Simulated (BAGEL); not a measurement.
# [NO2]+ (SMILES O=[N+]=O): FCI/STO-3G (density fitting with qzvpp-jkfit)

What is the vertical singlet–triplet gap of [NO2]+ at FCI/STO-3G (density fitting with qzvpp-jkfit)? 

The results are computed with BAGEL 1.2.2.

1 further run of the same task is left out (set aside as unsound or not needed).

**1. The structure to begin with**

The species is [NO2]+ (3 atoms), meant as a singlet with charge +1. SMILES: `O=[N+]=O`. Geometry: relaxed at GFN2-xTB.

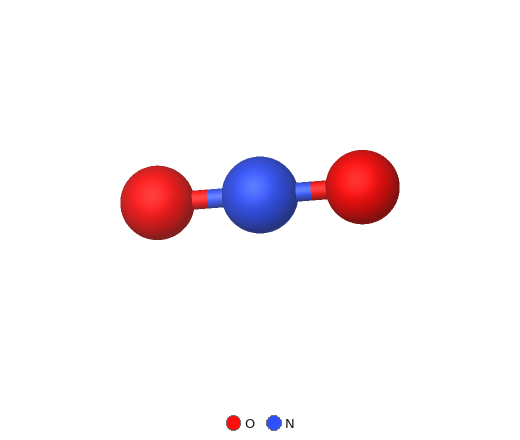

Viewed from a chosen angle; oxygen red, nitrogen blue.

**2. The energy at FCI/STO-3G (density fitting with qzvpp-jkfit)**

fci.json reads:

```json
{ "bagel": [

{
  "title": "molecule",
  "basis": "sto-3g",
  "df_basis": "qzvpp-jkfit",
  "angstrom": true,
  "geometry": [
    { "atom": "O", "xyz": [      -0.563200,       0.911190,      -0.206000 ] },
    { "atom": "N", "xyz": [      -0.000010,      -0.000010,       0.000000 ] },
    { "atom": "O", "xyz": [       0.563210,      -0.911180,       0.206000 ] }
  ]
},

{ "title": "hf", "charge": 1 },

{ "title": "fci", "nstate": 1, "charge": 1, "ncore": 3 }

]}
```

Started as:

```
BAGEL_NUM_THREADS=1 BAGEL fci.json > fci.out
```

Output:

```text
* using 1 threads per process

  ===============================================================
  ===============================================================

  *** Geometry ***

  { "atom" : "O", "xyz" : [     -1.064294,      1.721900,     -0.389284 ] },
  { "atom" : "N", "xyz" : [     -0.000019,     -0.000019,      0.000000 ] },
  { "atom" : "O", "xyz" : [      1.064313,     -1.721881,      0.389284 ] },

  Number of auxiliary basis functions:      231

  Since a DF basis is specified, we compute 2- and 3-index integrals:
    o Being stored without compression. Storage requirement is 0.000 GB

  Number of basis functions:       15
  Number of electrons      :       23

    * METHOD: MOLECULE                             0.03

  *** RHF ***

  === Nuclear Repulsion ===
    69.8569293630

      * DIIS with orbital gradients will be used.

  === RHF iteration (sto-3g) ===
      0       -200.75445752          0.05545613           0.00
      1       -200.86598180          0.02949344           0.00
      2       -200.90330503          0.00096656           0.00
      3       -200.90338723          0.00012250           0.00
      4       -200.90338900          0.00003804           0.00
      5       -200.90338919          0.00000753           0.00
      6       -200.90338919          0.00000075           0.00
      7       -200.90338919          0.00000006           0.00
      8       -200.90338919          0.00000001           0.00
    * SCF iteration converged.

    * Permanent dipole moment:
           (    0.000007,     0.000018,    -0.000002) a.u.

    * METHOD: HF                                   0.03

  ---------------------------
        FCI calculation
  ---------------------------

  Performs exactly the same way as Knowles & Handy 1984 CPL

  o alpha-beta strings
      length:           990
  o size of the space
      determinant space:  245025
      spin-adapted space: 70785

  o single displacement lists (alpha)
      length:         19800
  o single displacement lists (beta)
      length:         19800

     guess   0:   closed 11111111....         open ............

  === FCI iteration ===

      0  0      -200.90338919     1.52e-03      0.26
      1  0      -201.10585337     8.50e-04      0.26
      2  0      -201.15584276     3.88e-04      0.26
      3  0      -201.16498300     1.76e-04      0.26
      4  0      -201.16640079     8.54e-05      0.26
      5  0      -201.16680614     3.91e-05      0.27
      6  0      -201.16688627     2.31e-05      0.27
      7  0      -201.16690815     9.54e-06      0.26
      8  0      -201.16691271     4.37e-06      0.26
      9  0      -201.16691374     1.70e-06      0.27
     10  0      -201.16691390     7.15e-07      0.27
     11  0      -201.16691392     2.85e-07      0.26
     12  0      -201.16691393     9.91e-08      0.26
     13  0      -201.16691393     3.59e-08      0.26
     14  0      -201.16691393     1.40e-08      0.26
     15  0      -201.16691393     5.63e-09      0.27
     16  0      -201.16691393     2.86e-09      0.27
     17  0      -201.16691393     1.15e-09      0.27
     18  0      -201.16691393     4.35e-10      0.27
     19  0      -201.16691393     1.86e-10      0.27
    ** throwing out 1 trial vectors **
     20  0 *    -201.16691393     6.99e-11      0.25

     * ci vector, state   0, <S^2> = -0.0000
       22222222....    -0.9241834860
       222222.2.2..     0.1387719486
       2222222.2...     0.1387719485
       222222baba..     0.1034135219
       222222abab..     0.1034135219
       222222bbaa..     0.0775916252
       222222aabb..     0.0775916252
       22.222222...     0.0611913718
       222.2222.2..     0.0611913715

    * METHOD: FCI                                  5.62

  ===============================================================
```

Wall time 6 s (1 thread of Arm Neoverse V2, shared host); peak memory 0.41 GiB.

**3. The triplet at the same level**

input.json reads:

```json
{ "bagel": [

{
  "title": "molecule",
  "basis": "sto-3g",
  "df_basis": "qzvpp-jkfit",
  "angstrom": true,
  "geometry": [
    { "atom": "O", "xyz": [   -0.563200,    0.911190,   -0.206000 ] },
    { "atom": "N", "xyz": [   -0.000010,   -0.000010,    0.000000 ] },
    { "atom": "O", "xyz": [    0.563210,   -0.911180,    0.206000 ] }
  ]
},
{ "title": "hf", "charge": 1 },
{ "title": "fci", "nstate": 1, "charge": 1, "ncore": 3, "nspin": 2 }

]}
```

Started as:

```
BAGEL_NUM_THREADS=1 BAGEL input.json > input.out
```

Output:

```text
* using 1 threads per process

  ===============================================================
  ===============================================================

  *** Geometry ***

  { "atom" : "O", "xyz" : [     -1.064294,      1.721900,     -0.389284 ] },
  { "atom" : "N", "xyz" : [     -0.000019,     -0.000019,      0.000000 ] },
  { "atom" : "O", "xyz" : [      1.064313,     -1.721881,      0.389284 ] },

  Number of auxiliary basis functions:      231

  Since a DF basis is specified, we compute 2- and 3-index integrals:
    o Being stored without compression. Storage requirement is 0.000 GB

  Number of basis functions:       15
  Number of electrons      :       23

    * METHOD: MOLECULE                             0.03

  *** RHF ***

  === Nuclear Repulsion ===
    69.8569293630

      * DIIS with orbital gradients will be used.

  === RHF iteration (sto-3g) ===
      0       -200.75445752          0.05545613           0.00
      1       -200.86598180          0.02949344           0.00
      2       -200.90330503          0.00096656           0.00
      3       -200.90338723          0.00012250           0.00
      4       -200.90338900          0.00003804           0.00
      5       -200.90338919          0.00000753           0.00
      6       -200.90338919          0.00000075           0.00
      7       -200.90338919          0.00000006           0.00
      8       -200.90338919          0.00000001           0.00
    * SCF iteration converged.

    * Permanent dipole moment:
           (    0.000007,     0.000018,    -0.000002) a.u.

    * METHOD: HF                                   0.03

  ---------------------------
        FCI calculation
  ---------------------------

  Performs exactly the same way as Knowles & Handy 1984 CPL

  o alpha-beta strings
      length:          1012
  o size of the space
      determinant space:  174240
      spin-adapted space: 113256

  o single displacement lists (alpha)
      length:          7920
  o single displacement lists (beta)
      length:         33264

     guess   0:   closed 1111111.....         open .......11...

  === FCI iteration ===

      0  0      -200.74070436     1.53e-03      0.19
      1  0      -200.90264966     6.96e-04      0.19
      2  0      -200.93015618     2.85e-04      0.19
      3  0      -200.93486775     1.53e-04      0.19
      4  0      -200.93689092     1.41e-04      0.19
      5  0      -200.93994061     2.17e-04      0.19
      6  0      -200.94327364     2.07e-04      0.19
      7  0      -200.94561487     1.34e-04      0.19
      8  0      -200.94640915     6.48e-05      0.19
      9  0      -200.94658469     2.64e-05      0.19
     10  0      -200.94661445     1.13e-05      0.19
     11  0      -200.94661929     5.46e-06      0.19
     12  0      -200.94662030     1.97e-06      0.19
     13  0      -200.94662046     7.55e-07      0.19
     14  0      -200.94662048     3.12e-07      0.19
     15  0      -200.94662049     1.40e-07      0.20
     16  0      -200.94662049     6.89e-08      0.19
     17  0      -200.94662049     3.65e-08      0.20
     18  0      -200.94662049     2.19e-08      0.19
     19  0      -200.94662049     1.56e-08      0.19
    ** throwing out 1 trial vectors **
     20  0      -200.94662049     1.54e-08      0.20
    ** throwing out 1 trial vectors **
     21  0      -200.94662049     1.36e-08      0.20
    ** throwing out 1 trial vectors **
     22  0      -200.94662049     8.73e-09      0.20
    ** throwing out 1 trial vectors **
     23  0      -200.94662049     5.23e-09      0.19
    ** throwing out 1 trial vectors **
     24  0      -200.94662049     2.36e-09      0.20
    ** throwing out 1 trial vectors **
     25  0      -200.94662049     1.05e-09      0.20
    ** throwing out 1 trial vectors **
     26  0      -200.94662049     5.24e-10      0.20
    ** throwing out 1 trial vectors **
     27  0      -200.94662049     3.78e-10      0.19
    ** throwing out 1 trial vectors **
     28  0      -200.94662049     4.25e-10      0.18
    ** throwing out 1 trial vectors **
     29  0      -200.94662049     4.24e-10      0.18
    ** throwing out 1 trial vectors **
     30  0      -200.94662049     2.73e-10      0.18
    ** throwing out 1 trial vectors **
     31  0      -200.94662049     1.37e-10      0.19
    ** throwing out 1 trial vectors **
     32  0 *    -200.94662049     6.86e-11      0.17

     * ci vector, state   0, <S^2> = 2.0000
       2222222aa...     0.6706527837
       222222a2.a..     0.6706527742
       222222.aa2..    -0.1002687978
       222222a.2a..    -0.1002687963
       22a222b2aa..    -0.0689221968
       222a222baa..     0.0689221948
       22a222a2ab..     0.0618971745
       222a222aba..     0.0618971704

    * METHOD: FCI                                  6.36

  ===============================================================
```

Wall time 6.6 s (1 thread of Arm Neoverse V2, shared host); peak memory 0.31 GiB.

**4. Summary of results**

At FCI/STO-3G (density fitting with qzvpp-jkfit), 3 core orbitals frozen:

| quantity | value |
| --- | --- |
| singlet: total energy | -201.16691 Eh |
| triplet: total energy | -200.94662 Eh |
| vertical energy of the triplet above the singlet | 5.994 eV |

In words: At this shape the triplet lies 5.99 eV (138 kcal/mol) above the singlet. In a minimal basis such a difference can be off by several eV, whatever the method.
